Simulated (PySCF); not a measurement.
# C₈H₈S: a tour of settings

Aim: see how C₈H₈S (`CC(=S)[C@]12C=C[C@H]1C=C2`) answers to the choice of functional, basis, grid and SCF options, and what happens with inputs that are wrong on purpose.

Programs: PySCF 2.14.0, with density-fitted response routines of our own. Each step states its level of theory. These are calculated values for one molecule in the gas phase, unless marked as measured. Atoms are numbered from 0 throughout.

## (1) The starting structure

17 atoms, charge 0, multiplicity 1; geometry from: GFN2-xTB.

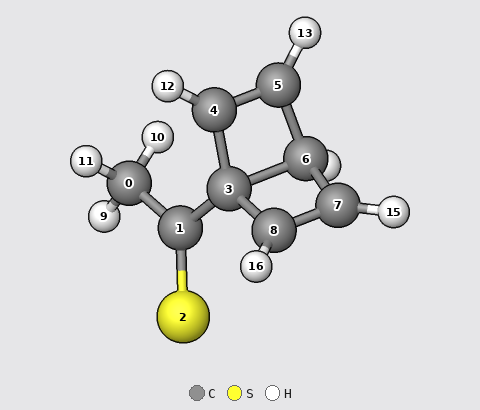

As it starts; carbon grey, sulfur yellow, hydrogen white, atoms numbered; sticks join atoms by distance.

## (2) Indirect couplings: LDA/3-21G

The job: settings as JSON, then the geometry in Å.

```
{"job": {"kind": "j", "xc": "LDA", "basis": "3-21G", "scf": {"guess": "random", "conv": 1e-15, "max_cycle": 54}}, "charge": 0, "multiplicity": 1}
C     -2.295804     0.039456    -0.356479
C     -1.226009    -0.640565     0.427707
S     -1.511507    -2.027691     1.237211
C      0.102157    -0.025923     0.416935
C      0.294307     1.410747    -0.032939
C      1.162883     1.118800    -0.994712
C      1.150597    -0.364384    -0.730139
C      2.050577    -0.814536     0.394396
C      1.183365    -0.526746     1.356497
H     -3.167704    -0.603018    -0.447147
H     -1.928430     0.314556    -1.345454
H     -2.589840     0.960038     0.150758
H     -0.128559     2.315255     0.360728
H      1.735259     1.692109    -1.698929
H      0.931775    -1.052151    -1.538309
H      3.053721    -1.193500     0.363336
H      1.176213    -0.590416     2.426631
```

Method: LDA/3-21G indirect spin-spin coupling, non-relativistic, gas phase.

On the command line:

```bash
$ OMP_NUM_THREADS=1 python probes_run.py task.json out
```

One launch serves the whole session: the jobs run in the order shown.

Log:

```text
start from random orthonormal orbitals
final grid: 144392 points
cycle   1  E = -635.9982880630  dE = -3.002e+02  |g| = 8.679e+00  |ddm| = 4.007e+02
cycle   2  E = -464.4861544736  dE =  1.715e+02  |g| = 1.230e+01  |ddm| = 8.849e+01
cycle   3  E = -665.7632303914  dE = -2.013e+02  |g| = 7.945e+00  |ddm| = 8.114e+01
cycle   4  E = -664.8112982499  dE =  9.519e-01  |g| = 7.711e+00  |ddm| = 3.880e+01
cycle   5  E = -697.6846857945  dE = -3.287e+01  |g| = 2.470e+00  |ddm| = 2.333e+01
cycle   6  E = -693.0228137274  dE =  4.662e+00  |g| = 4.329e+00  |ddm| = 1.617e+01
cycle   7  E = -699.5589736622  dE = -6.536e+00  |g| = 9.590e-01  |ddm| = 1.484e+01
cycle   8  E = -698.1066483288  dE =  1.452e+00  |g| = 1.847e+00  |ddm| = 3.789e+00
cycle   9  E = -699.8275644256  dE = -1.721e+00  |g| = 2.060e-01  |ddm| = 3.320e+00
cycle  10  E = -699.8213425356  dE =  6.222e-03  |g| = 2.535e-01  |ddm| = 5.969e-01
[... 34 cycles left out ...]
cycle  45  E = -699.8399146971  dE =  3.183e-12  |g| = 7.562e-09  |ddm| = 1.219e-08
cycle  46  E = -699.8399146971  dE = -7.276e-12  |g| = 8.315e-09  |ddm| = 1.572e-09
cycle  47  E = -699.8399146971  dE =  3.865e-12  |g| = 7.448e-09  |ddm| = 1.205e-09
cycle  48  E = -699.8399146971  dE = -6.594e-12  |g| = 2.962e-09  |ddm| = 5.976e-09
cycle  49  E = -699.8399146971  dE =  6.594e-12  |g| = 4.023e-09  |ddm| = 5.251e-09
cycle  50  E = -699.8399146971  dE = -6.821e-13  |g| = 5.854e-09  |ddm| = 2.555e-09
cycle  51  E = -699.8399146971  dE =  5.684e-12  |g| = 5.833e-09  |ddm| = 1.731e-09
cycle  52  E = -699.8399146971  dE = -1.137e-12  |g| = 4.876e-09  |ddm| = 3.920e-09
cycle  53  E = -699.8399146971  dE = -9.095e-13  |g| = 4.327e-09  |ddm| = 3.560e-09
cycle  54  E = -699.8399146971  dE = -1.114e-11  |g| = 2.595e-09  |ddm| = 4.868e-09
SCF not converged, last energy = -699.8399146971
```

It took 28 s on 1 thread, shared host.

Diagnosis: A threshold of 1e-15 Eh lies at the limit of double precision; the density is in effect converged (gradient 2.6e-09), but the test can't be met. The remedy is to loosen the threshold to one above the noise that the last cycles show. Numbers printed on the way are no properties of the molecule.

## (3) Indirect couplings: X3LYP/6-31++G**

The job, as its differences from that of step 2:

```diff
@@ -1,2 +1,2 @@
-{"job": {"kind": "j", "xc": "LDA", "basis": "3-21G", "scf": {"guess": "random", "conv": 1e-15, "max_cycle": 54}}, "charge": 0, "multiplicity": 1}
+{"job": {"kind": "j", "xc": "X3LYP", "basis": "6-31++G**"}, "charge": 0, "multiplicity": 1}
 C     -2.295804     0.039456    -0.356479
```

With the program's defaults for keys left out, this is: X3LYP/6-31++G** indirect spin-spin coupling, non-relativistic, gas phase.

Log:

```text
coarse grid: 15272 points
cycle   1  E = -707.5429887907  dE =  1.619e+00  |g| = 4.588e-01  |ddm| = 1.374e+01
cycle   2  E = -707.5016153153  dE =  4.137e-02  |g| = 6.166e-01  |ddm| = 1.561e+01
cycle   3  E = -707.5974749137  dE = -9.586e-02  |g| = 1.825e-01  |ddm| = 8.930e+00
cycle   4  E = -707.6063083953  dE = -8.833e-03  |g| = 4.871e-02  |ddm| = 1.451e+00
cycle   5  E = -707.6068649616  dE = -5.566e-04  |g| = 2.098e-02  |ddm| = 5.253e-01
cycle   6  E = -707.6069701495  dE = -1.052e-04  |g| = 5.702e-03  |ddm| = 1.441e-01
cycle   7  E = -707.6069776732  dE = -7.524e-06  |g| = 2.097e-03  |ddm| = 8.045e-02
final grid: 144392 points
cycle   8  E = -707.5227272439  dE = -2.636e-05  |g| = 9.084e-03  |ddm| = 6.865e-01
cycle   9  E = -707.5226794480  dE =  4.780e-05  |g| = 1.576e-02  |ddm| = 3.834e-01
cycle  10  E = -707.5227488315  dE = -6.938e-05  |g| = 2.433e-03  |ddm| = 2.184e-01
cycle  11  E = -707.5227504656  dE = -1.634e-06  |g| = 4.009e-04  |ddm| = 2.057e-02
cycle  12  E = -707.5227504954  dE = -2.978e-08  |g| = 2.009e-04  |ddm| = 4.814e-03
cycle  13  E = -707.5227505044  dE = -8.993e-09  |g| = 8.911e-05  |ddm| = 1.758e-03
cycle  14  E = -707.5227505065  dE = -2.060e-09  |g| = 1.833e-05  |ddm| = 7.285e-04
cycle  15  E = -707.5227505066  dE = -8.731e-11  |g| = 3.626e-06  |ddm| = 2.152e-04
converged SCF energy = -707.5227505066

Indirect spin-spin couplings (Hz)
  i      j    bonds     total        FC       PSO       DSO        SD
  0 C    9 H    1    152.735   151.239     0.746     0.751         -
  0 C   10 H    1    142.811   141.099     0.913     0.799         -
  0 C   11 H    1    143.045   141.277     0.985     0.783         -
  0 C   15 H    5      0.264     0.353     0.204    -0.293         -
  1 C    9 H    2     -4.919    -4.450    -0.512     0.043         -
  1 C   10 H    2     -7.327    -7.217    -0.195     0.085         -
  1 C   11 H    2     -8.877    -8.961    -0.010     0.094         -
  1 C   12 H    3     -0.026    -0.008    -0.015    -0.003         -
  1 C   13 H    4      0.425     0.520     0.198    -0.293         -
  1 C   14 H    3      1.381     1.137     0.027     0.218         -
  1 C   15 H    4      0.249     0.351     0.201    -0.303         -
  1 C   16 H    3      0.272     0.382    -0.097    -0.013         -
  2 S    9 H    3      0.569     1.299    -0.748     0.018         -
  2 S   10 H    3      2.346     2.953    -0.504    -0.103         -
  2 S   11 H    3      2.476     2.869    -0.314    -0.080         -
  2 S   14 H    4     -0.249    -0.111    -0.132    -0.006         -
  2 S   16 H    4      0.280     0.379    -0.118     0.019         -
  3 C    9 H    3      5.503     5.622     0.172    -0.291         -
  3 C   10 H    3      2.091     2.039    -0.215     0.266         -
  3 C   11 H    3      1.428     1.417    -0.119     0.130         -
  3 C   12 H    2      2.951     3.078     0.024    -0.151         -
  3 C   13 H    3     10.031    10.297     0.215    -0.481         -
  3 C   14 H    2     -3.867    -4.392     0.559    -0.035         -
  3 C   15 H    3     10.350    10.612     0.217    -0.479         -
  3 C   16 H    2      2.161     2.222     0.073    -0.134         -
  4 C    9 H    4      0.574     0.613     0.205    -0.244         -
  4 C   10 H    4     -0.963    -1.208    -0.106     0.352         -
  4 C   11 H    4     -0.187    -0.338    -0.159     0.310         -
  4 C   12 H    1    183.341   182.900    -0.515     0.956         -
  4 C   13 H    2     -0.496     1.103    -1.013    -0.586         -
  4 C   14 H    3      5.462     5.847     0.046    -0.431         -
  4 C   15 H    4     -0.653    -0.684     0.415    -0.384         -
  4 C   16 H    3      0.528     0.603     0.106    -0.181         -
  5 C    9 H    5      0.208     0.281     0.185    -0.258         -
  5 C   10 H    5      0.396     0.249    -0.065     0.213         -
  5 C   11 H    5      0.304     0.300     0.129    -0.124         -
  5 C   12 H    2     -0.300     1.281    -0.998    -0.582         -
  5 C   13 H    1    180.908   180.522    -0.492     0.877         -
  5 C   14 H    2     -5.190    -5.197     0.173    -0.167         -
  5 C   15 H    3      0.837     0.948     0.100    -0.211         -
  5 C   16 H    4     -1.041    -1.081     0.428    -0.388         -
  6 C    9 H    4     -0.332    -0.280     0.131    -0.184         -
  6 C   10 H    4     -1.746    -1.854    -0.134     0.242         -
  6 C   11 H    4     -2.285    -2.237     0.140    -0.188         -
  6 C   12 H    3      8.565     8.840     0.263    -0.539         -
  6 C   13 H    2      3.332     3.555     0.069    -0.292         -
  6 C   14 H    1    175.425   174.345    -0.065     1.145         -
  6 C   15 H    2      3.666     3.870     0.080    -0.284         -
  6 C   16 H    3      8.375     8.642     0.265    -0.532         -
  7 C    9 H    5      0.424     0.531     0.181    -0.288         -
  7 C   10 H    5      0.187     0.277     0.109    -0.200         -
  7 C   11 H    5      0.682     0.787     0.181    -0.287         -
  7 C   12 H    4     -0.898    -0.939     0.426    -0.385         -
  7 C   13 H    3      0.750     0.869     0.090    -0.209         -
  7 C   14 H    2     -5.672    -5.703     0.183    -0.152         -
  7 C   15 H    1    183.696   183.233    -0.424     0.887         -
  7 C   16 H    2     -0.091     1.420    -0.931    -0.580         -
  8 C    9 H    4      0.256     0.371     0.175    -0.289         -
  8 C   10 H    4     -0.623    -0.523     0.140    -0.240         -
  8 C   11 H    4     -1.189    -1.130     0.104    -0.163         -
  8 C   12 H    3      0.592     0.670     0.097    -0.175         -
  8 C   13 H    4     -0.563    -0.615     0.431    -0.380         -
  8 C   14 H    3      5.357     5.739     0.038    -0.420         -
  8 C   15 H    2     -0.365     1.228    -1.012    -0.581         -
  8 C   16 H    1    188.975   188.627    -0.623     0.972         -
  9 H   10 H    2    -11.969   -11.551     1.988    -2.407         -
  9 H   11 H    2    -15.959   -15.612     1.993    -2.339         -
  9 H   13 H    6     -0.448    -0.132     0.742    -1.058         -
  9 H   16 H    5     -0.431    -0.019     0.693    -1.105         -
 10 H   11 H    2    -21.406   -21.153     1.850    -2.103         -
 10 H   12 H    5      0.378     0.252    -0.058     0.185         -
 10 H   14 H    5      0.602     0.220    -0.753     1.135         -
 10 H   15 H    6     -0.418    -0.122     0.671    -0.967         -
 10 H   16 H    5     -0.437    -0.056     0.839    -1.220         -
 11 H   12 H    5      0.457    -0.062    -0.915     1.434         -
 11 H   13 H    6     -0.388    -0.157     0.547    -0.778         -
 11 H   15 H    6     -0.266     0.102     0.794    -1.162         -
 12 H   13 H    3      2.660     3.329     0.881    -1.549         -
 12 H   14 H    4     -0.217     0.529     1.395    -2.141         -
 12 H   15 H    5     -0.300     0.186     1.071    -1.557         -
 12 H   16 H    4     -0.304    -0.126     0.498    -0.676         -
 13 H   14 H    3      0.945     1.233     0.830    -1.117         -
 13 H   15 H    4     -0.304    -0.074     0.527    -0.756         -
 13 H   16 H    5     -0.360     0.116     1.081    -1.557         -
 14 H   15 H    3      1.219     1.485     0.813    -1.078         -
 15 H   16 H    3      2.851     3.478     0.919    -1.546         -
```

Run time: 34 s. Hardware: 1 thread, shared host.

This basis has no tight s functions, so the Fermi-contact terms are rough.

Couplings of 1 Hz or more, nine at most for each number of bonds, with means over like pairs (isotopes 13C, 1H, 33S):

| pair | bonds | J (Hz) | Fermi contact (Hz) | dihedral (°) |
| --- | --- | --- | --- | --- |
| C4–H12 | 1 | 186.2 | 185.8 | – |
| C5–H13 | 1 | 182.3 | 181.9 | – |
| C6–H14 | 1 | 175.4 | 174.3 | – |
| C0–H9 | 1 | 146.2 | 144.5 | – |
| H9–H10 | 2 | -16.4 | -16.1 | – |
| C1–H9 | 2 | -7.0 | -6.9 | – |
| C5–H14 | 2 | -5.4 | -5.5 | – |
| C3–H14 | 2 | -3.9 | -4.4 | – |
| C6–H13 | 2 | 3.5 | 3.7 | – |
| C3–H12 | 2 | 2.6 | 2.6 | – |
| C3–H13 | 3 | 10.2 | 10.5 | – |
| C6–H12 | 3 | 8.5 | 8.7 | – |
| C4–H14 | 3 | 5.4 | 5.8 | – |
| C3–H9 | 3 | 3.0 | 3.0 | – |
| H12–H13 | 3 | 2.8 | 3.4 | 0 |
| S2–H9 | 3 | 1.8 | 2.4 | – |
| C1–H14 | 3 | 1.4 | 1.1 | 0 |
| H13–H14 | 3 | 1.1 | 1.4 | -57 |
| C6–H9 | 4 | -1.5 | -1.5 | – |

The spin-dipole term was not solved, so all couplings lack that part.

The response was solved for the nuclei of H alone, so couplings that need other nuclei can be missing.

Quadrupole couplings from the field gradients of the same density:

| atom | isotope | eQq/h (MHz) | η |
| --- | --- | --- | --- |
| S2 | 33S | 42.2 | 0.03 |

## (4) TDDFT and polarisability: PBE0/pcSseg-1

The job, as its differences from that of step 3:

```diff
@@ -1,2 +1,2 @@
-{"job": {"kind": "j", "xc": "X3LYP", "basis": "6-31++G**"}, "charge": 0, "multiplicity": 1}
+{"job": {"kind": "uv", "xc": "PBE0", "basis": "pcSseg-1", "nstates": 12, "ntriplets": 0, "tda": true, "grid": 4}, "charge": 0, "multiplicity": 1}
 C     -2.295804     0.039456    -0.356479
```

Level: TDA PBE0/pcSseg-1, vertical, gas phase, core orbitals frozen in the response.

Log:

```text
coarse grid: 15272 points
cycle   1  E = -707.0361894615  dE =  1.665e+00  |g| = 4.277e-01  |ddm| = 4.111e+00
cycle   2  E = -706.9992140886  dE =  3.698e-02  |g| = 5.958e-01  |ddm| = 1.200e+00
cycle   3  E = -707.0830277479  dE = -8.381e-02  |g| = 1.682e-01  |ddm| = 8.028e-01
cycle   4  E = -707.0901550215  dE = -7.127e-03  |g| = 4.692e-02  |ddm| = 2.708e-01
cycle   5  E = -707.0906611522  dE = -5.061e-04  |g| = 1.953e-02  |ddm| = 8.845e-02
cycle   6  E = -707.0907485292  dE = -8.738e-05  |g| = 5.532e-03  |ddm| = 2.176e-02
cycle   7  E = -707.0907555631  dE = -7.034e-06  |g| = 2.157e-03  |ddm| = 7.544e-03
final grid: 383224 points
cycle   8  E = -707.1491867312  dE = -2.558e-05  |g| = 1.259e-02  |ddm| = 5.218e-02
cycle   9  E = -707.1490890884  dE =  9.764e-05  |g| = 2.247e-02  |ddm| = 4.432e-02
cycle  10  E = -707.1492275700  dE = -1.385e-04  |g| = 3.155e-03  |ddm| = 3.167e-02
cycle  11  E = -707.1492300785  dE = -2.508e-06  |g| = 5.025e-04  |ddm| = 3.706e-03
cycle  12  E = -707.1492301222  dE = -4.373e-08  |g| = 2.692e-04  |ddm| = 7.135e-04
cycle  13  E = -707.1492301397  dE = -1.747e-08  |g| = 7.715e-05  |ddm| = 3.483e-04
cycle  14  E = -707.1492301411  dE = -1.371e-09  |g| = 2.080e-05  |ddm| = 9.236e-05
cycle  15  E = -707.1492301412  dE = -1.130e-10  |g| = 3.621e-06  |ddm| = 3.106e-05
converged SCF energy = -707.1492301412

Static polarisability (au): isotropic 94.323, principal 69.955 94.281 118.732

Singlet excitations
state   eV       nm        f      main configurations
  1   2.4941    497.1   0.00009   H->L 0.99
  2   4.2891    289.1   0.00058   H-1->L 0.85, H-2->L 0.11
  3   4.3914    282.3   0.00318   H->L+1 0.95
  4   4.9180    252.1   0.13215   H-2->L 0.63, H-3->L 0.24
  5   5.5088    225.1   0.00504   H-2->L+1 0.88
  6   5.5672    222.7   0.00163   H-1->L+1 0.82, H-4->L 0.11
  7   5.8274    212.8   0.05262   H->L+2 0.47, H-3->L 0.34
  8   5.8671    211.3   0.00248   H-4->L 0.83, H-1->L+1 0.10
  9   6.2100    199.7   0.19627   H->L+2 0.40, H-5->L 0.23, H-3->L 0.13
 10   6.4625    191.9   0.07813   H-6->L 0.34, H-5->L 0.32, H-3->L 0.12
 11   6.6375    186.8   0.01008   H-3->L+1 0.61, H-1->L+2 0.25, H-6->L 0.09
 12   6.7179    184.6   0.01536   H->L+3 0.90
```

It took 47 s on 1 thread, shared host.

Frontier orbitals and where they lie:

| orbital | eV | atoms |
| --- | --- | --- |
| HOMO−3 | -8.45 | S2 20 %, C4 17 %, C5 16 % |
| HOMO−2 | -7.44 | S2 34 %, C8 13 %, C7 13 % |
| HOMO−1 | -7.36 | C4 23 %, C5 22 %, C7 20 % |
| HOMO | -6.09 | S2 82 % |
| LUMO | -1.91 | C1 42 %, S2 37 %, C6 7 % |
| LUMO+1 | -0.72 | C5 26 %, C4 23 %, C7 18 % |
| LUMO+2 | 0.84 | C8 26 %, C7 25 %, C4 19 % |

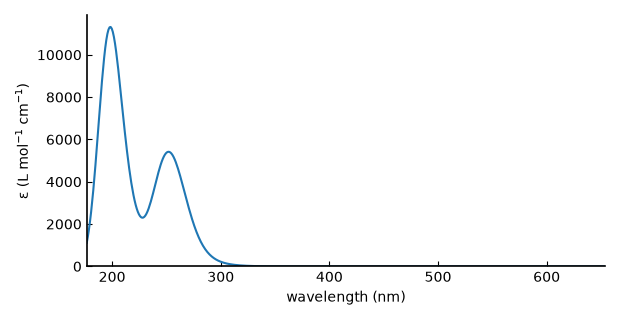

Absorption spectrum: each of the 12 states is a Gaussian band of 0.4 eV half-width at 1/e. Beyond the last state computed it falls off for lack of states.

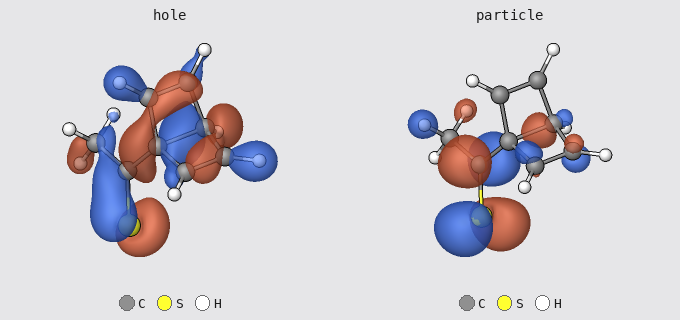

Leading natural transition orbitals of singlet state 9: the electron leaves the hole (left) for the particle orbital (right).

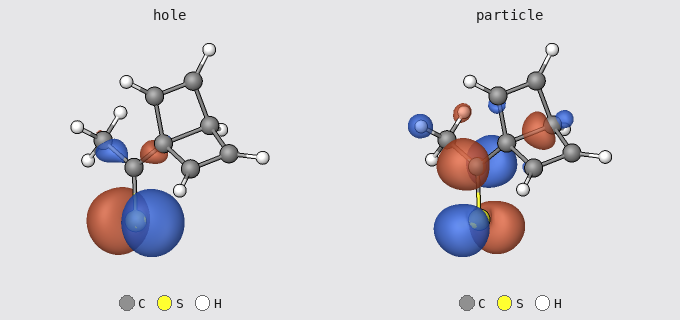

Leading natural transition orbitals of singlet state 1: the electron leaves the hole (left) for the particle orbital (right).

Further results of this job:

| property | computed |
| --- | --- |
| dipole moment (D) | 3.10 |
| polarisability (Å³) | 13.98 |
| HOMO–LUMO gap (eV) | 4.19 |
| −ε(HOMO) (eV) | 6.10 |

The fields below are evaluated on a grid from the run's orbitals.

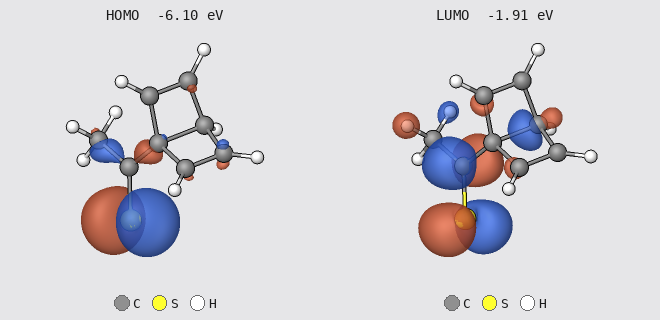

PBE0/pcSseg-1 orbitals near the gap, drawn at the value that encloses 70 % of each; the two colours are the two signs.

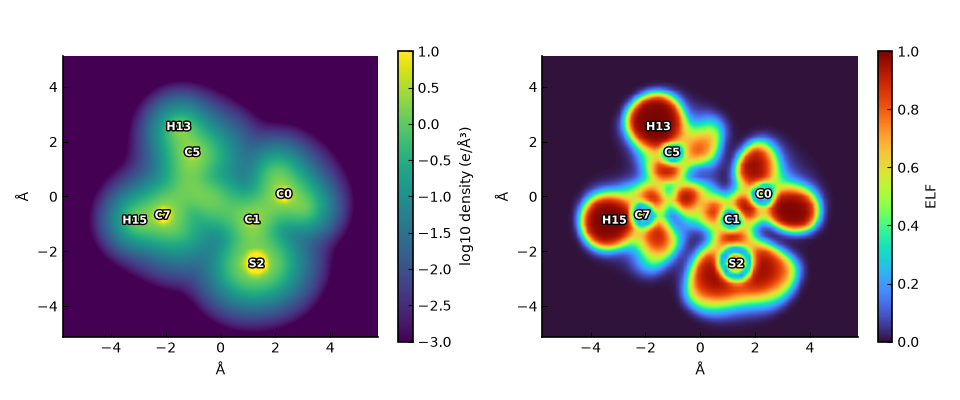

Density (left) and ELF (right) in a plane through or near 7 of the atoms.

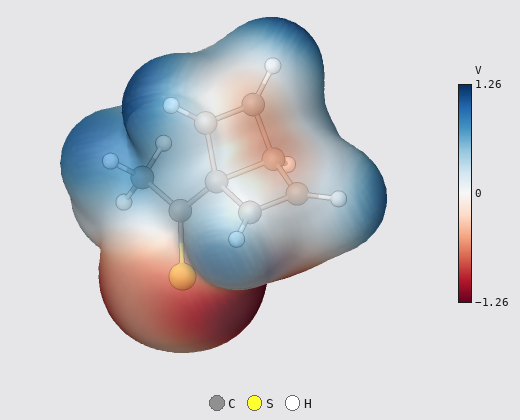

Electrostatic potential on the surface of density 0.002 e/bohr³; red is low, blue high. It runs from -1.26 V near S2 to 1.03 V near H12.

[end of part 1 of 2]
